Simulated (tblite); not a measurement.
Run report: C$_{4}$H$_{13}$ClSSi$_{2}$, geometry relaxation (part 1 of 2)

System: C$_{4}$H$_{13}$ClSSi$_{2}$, SMILES CC(C)[SiH2]SC[SiH2]Cl.
Method: GFN2-xTB geometry optimisation, gas phase (tblite 0.8.0).

It belongs to a series of runs on one base structure; here: constitutional isomer.

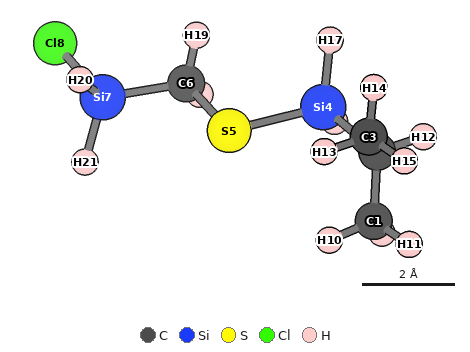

Fig. 1: The structure as given in the input (ball-and-stick view, seen at a tilt; atoms are numbered from 1 in the order of the input).

The input:
```
{"job": {"kind": "relax", "xc": "GFN2-xTB", "basis": "xTB"}, "charge": 0, "multiplicity": 1}
C     -2.494000     1.258000    -0.690900
C     -2.154900    -0.228100    -0.696800
C     -2.598700    -0.872200     0.635700
Si    -0.341100    -0.581700    -1.125700
S      0.955700     0.267600     0.376000
C      2.613900    -0.180100    -0.224500
Si     3.905500     0.480500     0.934400
Cl     5.767100    -0.046700     0.238600
H     -2.238800     1.727000    -1.644800
H     -1.980300     1.802600     0.107600
H     -3.580700     1.401900    -0.535500
H     -2.739200    -0.704600    -1.486900
H     -2.091900    -0.434300     1.503900
H     -2.421400    -1.950100     0.636300
H     -3.685700    -0.706600     0.784000
H      0.012200     0.005000    -2.417200
H     -0.085500    -2.046800    -1.150700
H      2.766000     0.229100    -1.224400
H      2.692400    -1.266500    -0.284400
H      3.798200    -0.106300     2.307400
H      3.892100     1.969400     1.019500
```

The first line tells a small driver script what to run in tblite; the rest is the geometry in Å.

Machine: 1 CPU thread, shared host.

Run as:
```bash
OMP_NUM_THREADS=1 python <driver script> task.json out
```

What the program printed:
```
step      E/eV     max force
  0    -721.36937    1.849
  1    -721.44006    0.733
  2    -721.46097    0.287
  3    -721.46526    0.178
  4    -721.46856    0.108
  5    -721.47046    0.114
  6    -721.47249    0.176
  7    -721.47435    0.165
  8    -721.47620    0.144
  9    -721.47801    0.155
 10    -721.47996    0.124
 11    -721.48199    0.112
 12    -721.48414    0.117
 13    -721.48629    0.146
 14    -721.48829    0.134
 15    -721.48998    0.090
 16    -721.49131    0.090
 17    -721.49244    0.097
 18    -721.49358    0.124
 19    -721.49455    0.092
 20    -721.49515    0.050
 21    -721.49555    0.040
 22    -721.49597    0.054
 23    -721.49650    0.073
 24    -721.49699    0.059
 25    -721.49730    0.030
 26    -721.49747    0.026
 27    -721.49761    0.033
 28    -721.49775    0.028
 29    -721.49786    0.022
 30    -721.49794    0.022
 31    -721.49801    0.019
 32    -721.49809    0.021
 33    -721.49816    0.018
 34    -721.49821    0.017
 35    -721.49825    0.014
 36    -721.49830    0.018
 37    -721.49834    0.017
 38    -721.49839    0.015
 39    -721.49845    0.021
 40    -721.49853    0.026
 41    -721.49862    0.024
 42    -721.49868    0.019
 43    -721.49872    0.013
 44    -721.49874    0.010
 45    -721.49875    0.009
```

Trajectory as extended XYZ (Å, eV, eV/Å), 23 of the 46 frames kept, from step=0 to step=45:
```
21
Properties=species:S:1:pos:R:3:forces:R:3 step=0 energy=-721.36937
C    -2.4940    1.2580   -0.6909   -0.4590   0.3330  -0.0090
C    -2.1549   -0.2281   -0.6968   -0.1670  -0.1220   0.6480
C    -2.5987   -0.8722    0.6357   -0.4010   0.1910  -0.0250
Si   -0.3411   -0.5817   -1.1257    0.2680  -0.3890   0.0990
S     0.9557    0.2676    0.3760   -0.2480   0.0570   0.0160
C     2.6139   -0.1801   -0.2245   -0.2080  -0.3970  -0.6230
Si    3.9055    0.4805    0.9344    1.1880   0.6430   1.2630
Cl    5.7671   -0.0467    0.2386   -0.4940   0.0880   0.0860
H    -2.2388    1.7270   -1.6448    0.0100  -0.0830   0.1330
H    -1.9803    1.8026    0.1076    0.0080  -0.2400  -0.1480
H    -3.5807    1.4019   -0.5355    0.4760  -0.0950  -0.0610
H    -2.7392   -0.7046   -1.4869   -0.0710   0.0010  -0.0690
H    -2.0919   -0.4343    1.5039    0.0210  -0.0640  -0.3550
H    -2.4214   -1.9501    0.6363    0.0130   0.1800  -0.0300
H    -3.6857   -0.7066    0.7840    0.5530  -0.1100  -0.1150
H     0.0122    0.0050   -2.4172    0.0510   0.0230  -0.0100
H    -0.0855   -2.0468   -1.1507   -0.0360   0.3850   0.0080
H     2.7660    0.2291   -1.2244   -0.2100  -0.0590  -0.0380
H     2.6924   -1.2665   -0.2844   -0.1860  -0.0060  -0.0960
H     3.7982   -0.1063    2.3074   -0.0410   0.1970  -0.5840
H     3.8921    1.9694    1.0195   -0.0680  -0.5310  -0.0890
21
Properties=species:S:1:pos:R:3:forces:R:3 step=2 energy=-721.46097
C    -2.5021    1.2638   -0.6908    0.0710  -0.1060   0.0010
C    -2.1603   -0.2300   -0.6818    0.0090   0.0180  -0.0330
C    -2.6062   -0.8691    0.6358    0.0520  -0.0020  -0.0290
Si   -0.3351   -0.5912   -1.1220   -0.0610   0.0520   0.0620
S     0.9489    0.2690    0.3758    0.0030   0.0090  -0.0150
C     2.6141   -0.1863   -0.2333    0.2190   0.0820   0.1670
Si    3.9359    0.4960    0.9657    0.1060   0.0050   0.0140
Cl    5.7517   -0.0440    0.2413   -0.1540   0.0210   0.0120
H    -2.2383    1.7244   -1.6413    0.0240  -0.0430   0.0090
H    -1.9799    1.7951    0.1031    0.0520  -0.0850  -0.0100
H    -3.5707    1.3998   -0.5367   -0.0450   0.0090   0.0090
H    -2.7402   -0.7035   -1.4868    0.0150   0.0520   0.0810
H    -2.0908   -0.4359    1.4923    0.0810   0.0330  -0.1200
H    -2.4214   -1.9431    0.6352    0.0090   0.0570  -0.0280
H    -3.6731   -0.7094    0.7810   -0.0460  -0.0150  -0.0030
H     0.0137    0.0053   -2.4165    0.0150  -0.0230   0.0740
H    -0.0862   -2.0359   -1.1505    0.0220   0.0520   0.0070
H     2.7587    0.2279   -1.2287   -0.1490  -0.0310  -0.0620
H     2.6857   -1.2699   -0.2883   -0.1360  -0.0510  -0.0780
H     3.7967   -0.1009    2.2912   -0.0470   0.0020  -0.0390
H     3.8899    1.9548    1.0170   -0.0400  -0.0360  -0.0210
21
Properties=species:S:1:pos:R:3:forces:R:3 step=4 energy=-721.46856
C    -2.5007    1.2603   -0.6907    0.0020  -0.0080   0.0030
C    -2.1603   -0.2298   -0.6811    0.0210  -0.0080  -0.0360
C    -2.6055   -0.8683    0.6341    0.0040   0.0130  -0.0220
Si   -0.3370   -0.5897   -1.1184   -0.0050   0.0550   0.0330
S     0.9490    0.2698    0.3754    0.0830   0.0230   0.0260
C     2.6238   -0.1841   -0.2279    0.0000  -0.0100  -0.0040
Si    3.9445    0.4983    0.9704   -0.0800  -0.0310  -0.0660
Cl    5.7429   -0.0429    0.2417    0.0290  -0.0230  -0.0450
H    -2.2369    1.7216   -1.6404    0.0260  -0.0380  -0.0060
H    -1.9768    1.7896    0.1022    0.0560  -0.0550   0.0170
H    -3.5707    1.3998   -0.5365    0.0070  -0.0020   0.0080
H    -2.7400   -0.7010   -1.4832   -0.0220   0.0000  -0.0020
H    -2.0860   -0.4341    1.4849    0.0840   0.0520  -0.0420
H    -2.4206   -1.9399    0.6335    0.0240  -0.0200  -0.0260
H    -3.6732   -0.7106    0.7805   -0.0220  -0.0020   0.0050
H     0.0147    0.0042   -2.4125    0.0110  -0.0120   0.0560
H    -0.0851   -2.0318   -1.1500    0.0200   0.0110   0.0110
H     2.7500    0.2258   -1.2311   -0.0860  -0.0350   0.0540
H     2.6778   -1.2716   -0.2926   -0.0750   0.0570  -0.0230
H     3.7939   -0.1004    2.2878   -0.0450  -0.0320   0.0640
H     3.8875    1.9517    1.0156   -0.0320   0.0650  -0.0060
21
Properties=species:S:1:pos:R:3:forces:R:3 step=6 energy=-721.47249
C    -2.4996    1.2578   -0.6904   -0.0050   0.0370   0.0010
C    -2.1596   -0.2301   -0.6828   -0.0350  -0.0150   0.0040
C    -2.6046   -0.8672    0.6319    0.0000  -0.0050   0.0120
Si   -0.3378   -0.5857   -1.1138    0.0640  -0.0100   0.0400
S     0.9542    0.2722    0.3773    0.0190   0.0430   0.0660
C     2.6284   -0.1835   -0.2251   -0.1560  -0.0390  -0.0710
Si    3.9446    0.4980    0.9698   -0.0560   0.0090   0.0250
Cl    5.7397   -0.0438    0.2389    0.0570  -0.0270  -0.0470
H    -2.2343    1.7175   -1.6403    0.0200  -0.0150  -0.0080
H    -1.9713    1.7825    0.1028    0.0360  -0.0320   0.0130
H    -3.5701    1.3996   -0.5358    0.0410  -0.0030   0.0090
H    -2.7414   -0.6998   -1.4817   -0.0270  -0.0320  -0.0610
H    -2.0778   -0.4296    1.4774    0.0350   0.0250  -0.0310
H    -2.4186   -1.9391    0.6308    0.0200  -0.0070  -0.0120
H    -3.6742   -0.7114    0.7805    0.0480   0.0050   0.0080
H     0.0162    0.0029   -2.4066    0.0210   0.0180   0.0110
H    -0.0831   -2.0283   -1.1489    0.0150   0.0230   0.0200
H     2.7392    0.2226   -1.2296   -0.0170   0.0140   0.0050
H     2.6682   -1.2696   -0.2965   -0.0200  -0.0030   0.0100
H     3.7892   -0.1019    2.2895   -0.0320  -0.0050   0.0120
H     3.8838    1.9538    1.0144   -0.0270   0.0180  -0.0040
21
Properties=species:S:1:pos:R:3:forces:R:3 step=8 energy=-721.47620
C    -2.4977    1.2568   -0.6900    0.0290  -0.0080  -0.0070
C    -2.1610   -0.2315   -0.6853   -0.0210  -0.0230  -0.0180
C    -2.6029   -0.8667    0.6303    0.0290  -0.0150   0.0000
Si   -0.3348   -0.5817   -1.1059    0.0280  -0.0130   0.0280
S     0.9599    0.2779    0.3842   -0.1110   0.0470   0.0790
C     2.6232   -0.1847   -0.2257   -0.0990  -0.0020  -0.0180
Si    3.9405    0.4978    0.9697    0.0060   0.0000   0.0130
Cl    5.7394   -0.0465    0.2329   -0.0290   0.0020  -0.0040
H    -2.2300    1.7123   -1.6408    0.0120   0.0190  -0.0040
H    -1.9628    1.7730    0.1043    0.0120   0.0000   0.0000
H    -3.5671    1.3996   -0.5342    0.0310   0.0190   0.0150
H    -2.7445   -0.7006   -1.4842    0.0060  -0.0260  -0.0530
H    -2.0668   -0.4232    1.4674   -0.0110  -0.0090  -0.0080
H    -2.4150   -1.9386    0.6272    0.0150   0.0060   0.0130
H    -3.6722   -0.7117    0.7813    0.0600   0.0110   0.0280
H     0.0194    0.0030   -2.3995    0.0310   0.0360  -0.0030
H    -0.0797   -2.0233   -1.1460    0.0240   0.0060   0.0340
H     2.7268    0.2207   -1.2286    0.0210   0.0520  -0.0640
H     2.6566   -1.2686   -0.3000    0.0040  -0.0740   0.0230
H     3.7819   -0.1039    2.2919   -0.0180   0.0230  -0.0490
H     3.8779    1.9569    1.0128   -0.0200  -0.0510  -0.0050
21
Properties=species:S:1:pos:R:3:forces:R:3 step=10 energy=-721.47996
C    -2.4936    1.2551   -0.6903    0.0390  -0.0450  -0.0150
C    -2.1633   -0.2349   -0.6898    0.0390  -0.0140  -0.0460
C    -2.5989   -0.8671    0.6281    0.0410  -0.0070  -0.0300
Si   -0.3301   -0.5779   -1.0962   -0.0450   0.0130  -0.0280
S     0.9575    0.2872    0.3974   -0.1220   0.0030   0.0190
C     2.6106   -0.1863   -0.2280    0.0360   0.0310   0.0380
Si    3.9354    0.4967    0.9688   -0.0030  -0.0420  -0.0750
Cl    5.7372   -0.0493    0.2263   -0.1010   0.0230   0.0300
H    -2.2246    1.7086   -1.6417    0.0060   0.0390   0.0090
H    -1.9530    1.7633    0.1059   -0.0010   0.0130  -0.0210
H    -3.5616    1.4013   -0.5313    0.0190   0.0340   0.0140
H    -2.7470   -0.7034   -1.4908    0.0430  -0.0030  -0.0080
H    -2.0560   -0.4173    1.4570   -0.0170  -0.0300   0.0220
H    -2.4100   -1.9383    0.6246    0.0160  -0.0080   0.0330
H    -3.6659   -0.7112    0.7846    0.0210   0.0100   0.0400
H     0.0251    0.0060   -2.3919    0.0340   0.0320   0.0270
H    -0.0740   -2.0181   -1.1402    0.0380  -0.0140   0.0470
H     2.7154    0.2223   -1.2313   -0.0030   0.0200  -0.0110
H     2.6448   -1.2720   -0.3017   -0.0190  -0.0060   0.0210
H     3.7728   -0.1044    2.2913   -0.0070   0.0250  -0.0600
H     3.8702    1.9567    1.0107   -0.0120  -0.0720  -0.0070
21
Properties=species:S:1:pos:R:3:forces:R:3 step=12 energy=-721.48414
C    -2.4868    1.2511   -0.6918    0.0070  -0.0050  -0.0150
C    -2.1633   -0.2397   -0.6974    0.0450   0.0110  -0.0080
C    -2.5918   -0.8681    0.6240    0.0110  -0.0020  -0.0110
Si   -0.3272   -0.5737   -1.0882   -0.0350  -0.0080  -0.0710
S     0.9460    0.2973    0.4131    0.0060  -0.0660  -0.0820
C     2.5967   -0.1864   -0.2291    0.0330   0.0330   0.0430
Si    3.9287    0.4926    0.9630   -0.0580  -0.0400  -0.0780
Cl    5.7278   -0.0508    0.2210   -0.0680   0.0090   0.0150
H    -2.2183    1.7077   -1.6419    0.0040   0.0380   0.0120
H    -1.9424    1.7537    0.1059    0.0060   0.0060  -0.0340
H    -3.5531    1.4055   -0.5271    0.0180   0.0170   0.0000
H    -2.7465   -0.7073   -1.4995    0.0510   0.0060   0.0180
H    -2.0456   -0.4133    1.4476    0.0090  -0.0350   0.0300
H    -2.4031   -1.9388    0.6246    0.0150  -0.0210   0.0330
H    -3.6564   -0.7098    0.7913   -0.0060   0.0010   0.0160
H     0.0344    0.0121   -2.3817    0.0370   0.0280   0.0350
H    -0.0648   -2.0132   -1.1300    0.0410  -0.0070   0.0480
H     2.7030    0.2257   -1.2342   -0.0510  -0.0330   0.0830
H     2.6305   -1.2752   -0.3014   -0.0550   0.1030   0.0130
H     3.7624   -0.1030    2.2858   -0.0020   0.0030  -0.0340
H     3.8609    1.9508    1.0080   -0.0080  -0.0360  -0.0120
21
Properties=species:S:1:pos:R:3:forces:R:3 step=14 energy=-721.48829
C    -2.4795    1.2470   -0.6944   -0.0150   0.0520  -0.0030
C    -2.1607   -0.2438   -0.7048   -0.0010   0.0230   0.0530
C    -2.5840   -0.8695    0.6196   -0.0160  -0.0060   0.0400
Si   -0.3262   -0.5710   -1.0852    0.0310  -0.0500  -0.0520
S     0.9341    0.3027    0.4228    0.0690  -0.0670  -0.0940
C     2.5838   -0.1841   -0.2272   -0.0740   0.0080   0.0030
Si    3.9187    0.4865    0.9531   -0.0510   0.0240   0.0370
Cl    5.7135   -0.0518    0.2167    0.0200  -0.0260  -0.0300
H    -2.2116    1.7099   -1.6414    0.0040   0.0240  -0.0090
H    -1.9314    1.7449    0.1032    0.0270   0.0080  -0.0170
H    -3.5433    1.4109   -0.5230    0.0040  -0.0120  -0.0150
H    -2.7422   -0.7110   -1.5072    0.0260   0.0010   0.0170
H    -2.0349   -0.4124    1.4403    0.0300  -0.0310   0.0190
H    -2.3951   -1.9406    0.6270    0.0060  -0.0100   0.0110
H    -3.6468   -0.7085    0.7989   -0.0030  -0.0120  -0.0250
H     0.0467    0.0207   -2.3698    0.0420   0.0330  -0.0160
H    -0.0525   -2.0088   -1.1160    0.0330  -0.0070   0.0290
H     2.6870    0.2272   -1.2321   -0.0620  -0.0230   0.0580
H     2.6124   -1.2721   -0.3000   -0.0560   0.0710   0.0070
H     3.7519   -0.1012    2.2770   -0.0050  -0.0280   0.0060
H     3.8509    1.9417    1.0042   -0.0090   0.0270  -0.0190
21
Properties=species:S:1:pos:R:3:forces:R:3 step=16 energy=-721.49131
C    -2.4744    1.2467   -0.6965    0.0050   0.0310   0.0080
C    -2.1584   -0.2452   -0.7074    0.0000   0.0120   0.0400
C    -2.5788   -0.8709    0.6188    0.0010  -0.0010   0.0360
Si   -0.3242   -0.5716   -1.0862    0.0280  -0.0330  -0.0220
S     0.9290    0.3028    0.4243   -0.0330   0.0040   0.0010
C     2.5711   -0.1815   -0.2247   -0.0510  -0.0080  -0.0150
Si    3.9086    0.4834    0.9479    0.0170   0.0470   0.0750
Cl    5.7034   -0.0541    0.2116    0.0190  -0.0290  -0.0340
H    -2.2064    1.7130   -1.6417   -0.0010   0.0070  -0.0180
H    -1.9211    1.7389    0.1003    0.0280   0.0280   0.0030
H    -3.5363    1.4142   -0.5209   -0.0130  -0.0140  -0.0160
H    -2.7372   -0.7132   -1.5110    0.0040   0.0040   0.0270
H    -2.0246   -0.4136    1.4360    0.0220  -0.0230   0.0230
H    -2.3889   -1.9423    0.6293   -0.0060   0.0050  -0.0080
H    -3.6404   -0.7084    0.8030   -0.0010  -0.0160  -0.0290
H     0.0586    0.0292   -2.3620    0.0370   0.0230  -0.0500
H    -0.0410   -2.0063   -1.1039    0.0260  -0.0330   0.0030
H     2.6706    0.2270   -1.2277   -0.0350   0.0250  -0.0410
H     2.5949   -1.2661   -0.2989   -0.0280  -0.0470   0.0030
H     3.7436   -0.1021    2.2714   -0.0080  -0.0430   0.0350
H     3.8428    1.9372    1.0000   -0.0110   0.0600  -0.0180
21
Properties=species:S:1:pos:R:3:forces:R:3 step=18 energy=-721.49358
C    -2.4702    1.2485   -0.6975    0.0250  -0.0180   0.0090
C    -2.1561   -0.2452   -0.7067    0.0350   0.0020  -0.0110
C    -2.5747   -0.8719    0.6205    0.0260   0.0090  -0.0080
Si   -0.3210   -0.5741   -1.0890   -0.0080   0.0110  -0.0170
S     0.9228    0.3031    0.4254   -0.0970   0.0470   0.0610
C     2.5591   -0.1800   -0.2237    0.0490  -0.0060  -0.0010
Si    3.9018    0.4841    0.9486    0.0230   0.0100   0.0040
Cl    5.6972   -0.0580    0.2054   -0.0380  -0.0100  -0.0080
H    -2.2027    1.7156   -1.6431   -0.0070  -0.0150  -0.0010
H    -1.9117    1.7367    0.0983    0.0030   0.0410   0.0020
H    -3.5320    1.4156   -0.5206    0.0010  -0.0020  -0.0080
H    -2.7333   -0.7144   -1.5114   -0.0100   0.0140   0.0420
H    -2.0153   -0.4162    1.4348   -0.0010  -0.0140   0.0330
H    -2.3848   -1.9433    0.6303   -0.0090   0.0050  -0.0160
H    -3.6361   -0.7095    0.8038    0.0000  -0.0080  -0.0070
H     0.0701    0.0368   -2.3596    0.0160  -0.0120  -0.0270
H    -0.0305   -2.0071   -1.0949    0.0180  -0.0350  -0.0200
H     2.6557    0.2283   -1.2269   -0.0140   0.0250  -0.0470
H     2.5798   -1.2646   -0.2979   -0.0040  -0.0570  -0.0010
H     3.7370   -0.1061    2.2702   -0.0030  -0.0320   0.0310
H     3.8361    1.9386    0.9957   -0.0050   0.0430  -0.0100
21
Properties=species:S:1:pos:R:3:forces:R:3 step=20 energy=-721.49515
C    -2.4660    1.2494   -0.6976    0.0190  -0.0180   0.0050
C    -2.1523   -0.2450   -0.7062    0.0300   0.0010  -0.0140
C    -2.5704   -0.8722    0.6216    0.0220   0.0070  -0.0180
Si   -0.3186   -0.5760   -1.0927    0.0040   0.0150  -0.0020
S     0.9129    0.3055    0.4291   -0.0140   0.0210   0.0240
C     2.5520   -0.1795   -0.2234    0.0240   0.0050   0.0130
Si    3.8978    0.4855    0.9499   -0.0210  -0.0090  -0.0250
Cl    5.6904   -0.0615    0.2004   -0.0500  -0.0010   0.0040
H    -2.2005    1.7168   -1.6442   -0.0030  -0.0270   0.0070
H    -1.9050    1.7383    0.0967   -0.0150   0.0320  -0.0060
H    -3.5285    1.4164   -0.5210    0.0250  -0.0030   0.0030
H    -2.7309   -0.7145   -1.5092   -0.0240   0.0130   0.0300
H    -2.0092   -0.4195    1.4367   -0.0160  -0.0080   0.0230
H    -2.3825   -1.9439    0.6302   -0.0020   0.0010  -0.0210
H    -3.6326   -0.7107    0.8038    0.0170   0.0050   0.0020
H     0.0795    0.0417   -2.3601   -0.0010  -0.0400   0.0000
H    -0.0218   -2.0098   -1.0897    0.0030   0.0040  -0.0350
H     2.6444    0.2307   -1.2284   -0.0090  -0.0080   0.0170
H     2.5689   -1.2661   -0.2968    0.0050   0.0150  -0.0010
H     3.7323   -0.1109    2.2708    0.0060  -0.0040  -0.0030
H     3.8311    1.9421    0.9919    0.0020   0.0010  -0.0010
21
Properties=species:S:1:pos:R:3:forces:R:3 step=22 energy=-721.49597
C    -2.4629    1.2489   -0.6973    0.0040   0.0120   0.0010
C    -2.1488   -0.2448   -0.7065   -0.0040   0.0010   0.0180
C    -2.5672   -0.8719    0.6212    0.0040  -0.0060   0.0090
Si   -0.3170   -0.5762   -1.0945    0.0240  -0.0050   0.0190
S     0.9077    0.3079    0.4320    0.0480  -0.0110  -0.0190
C     2.5501   -0.1789   -0.2225   -0.0520   0.0090   0.0120
Si    3.8950    0.4859    0.9496   -0.0330   0.0060   0.0100
Cl    5.6842   -0.0631    0.1985   -0.0190  -0.0060  -0.0070
H    -2.1999    1.7155   -1.6443    0.0090  -0.0180  -0.0100
H    -1.9033    1.7416    0.0955   -0.0050   0.0180  -0.0030
H    -3.5253    1.4164   -0.5210    0.0170  -0.0110   0.0090
H    -2.7316   -0.7136   -1.5059   -0.0190   0.0060   0.0060
H    -2.0081   -0.4218    1.4394   -0.0080  -0.0060   0.0060
H    -2.3818   -1.9440    0.6286    0.0080  -0.0030  -0.0200
H    -3.6297   -0.7109    0.8036    0.0230   0.0110  -0.0070
H     0.0834    0.0408   -2.3608   -0.0010  -0.0360  -0.0060
H    -0.0180   -2.0107   -1.0903   -0.0020   0.0250  -0.0350
H     2.6392    0.2314   -1.2281   -0.0050  -0.0120   0.0330
H     2.5650   -1.2660   -0.2964    0.0040   0.0340   0.0040
H     3.7310   -0.1132    2.2707    0.0060   0.0110  -0.0210
H     3.8292    1.9436    0.9902    0.0020  -0.0190   0.0030
```

Cost: the GFN2-xTB geometry optimisation behind this (21 atoms in its input) took 0.45 s on one thread of Arm Neoverse V2, with a peak memory of 0.18 GiB. The machine was shared with other jobs.
